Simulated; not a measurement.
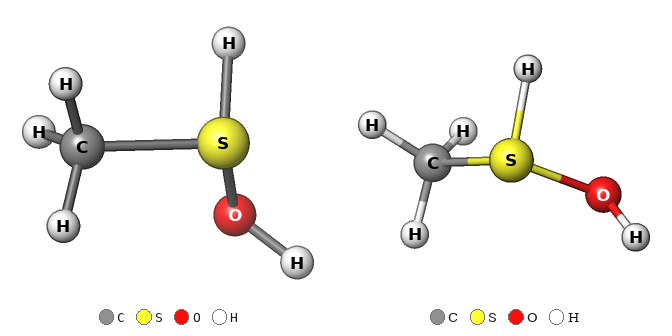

Figure made from data computed with an electronic-structure code.

The same structure drawn twice, from different directions.

Charge +1, singlet.

### Give the formula.

CH5OS(+), 8 atoms: 1 carbon, 5 hydrogen, 1 oxygen and 1 sulfur.

### How many bonds of each kind are drawn?

3 C–H, 1 C–S, 1 O–S, 1 S–H, 1 O–H.

### Which point group does it belong to?

C1.

### What is its SMILES?

C[SH+]O

Cost: the PBE0-D4/def2-TZVP relaxation behind this (8 atoms in its input) took 22 s of wall time on 2 threads of Intel Xeon Platinum 8375C. The host was shared, so the time is rough. The program was a development build.
